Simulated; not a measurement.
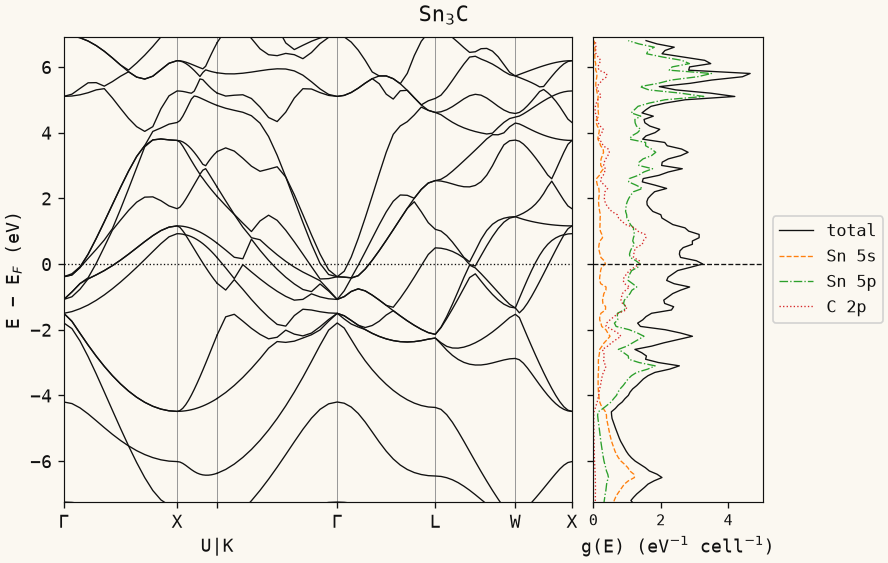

Band structure and density of states. Energies are counted from the Fermi level. The partial curves are projected on Löwdin-orthogonalised atomic shells.

### What lattice type does the k path imply?

A face-centred cubic lattice: the path Γ–X–U|K–Γ–L–W–X runs through the special points of its Brillouin zone.

System: Sn$_{3}$C, space group Fm-3m, 4 atoms in the cell.

```yaml
crystal:
  lattice:
    - [0.00000, 3.53293, 3.53293]
    - [3.53293, 0.00000, 3.53293]
    - [3.53293, 3.53293, 0.00000]
  atoms:
    - { symbol: Sn, position: [0.25000, 0.25000, 0.25000] }
    - { symbol: Sn, position: [0.75000, 0.75000, 0.75000] }
    - { symbol: Sn, position: [0.50000, 0.50000, 0.50000] }
    - { symbol: C, position: [0.00000, 0.00000, 0.00000] }
```

DFT PBE, scalar-relativistic, plane waves, PAW, no spin polarisation, 12×12×12 k mesh, 420 eV cutoff.

### Metal, semiconductor or insulator?

A metal: 7 bands cross the Fermi level along this path.

### Which levels at W lie nearest to the Fermi level?

At W the nearest levels lie 1.34 eV below and 1.44 eV above the Fermi level.

### What is the density of states at the Fermi level?

The density of states at the Fermi level is about 2.9 per eV and cell (mean within 0.25 eV), or 0.71 per atom.

The structure is an invented one, so it need not be a known or stable phase.

Timing: the PBE single point behind this (4 atoms in its input) took 70 s of wall time on one thread of AMD EPYC 7R43 (Zen 3), with a peak memory of 0.54 GiB. The command was `dft run input.yaml --threads 1 --pin off --max-ram 2560MiB --backend cpu --events-out ev --progress --plain --runs-dir out`. The host was shared with other jobs. The program was a development build.
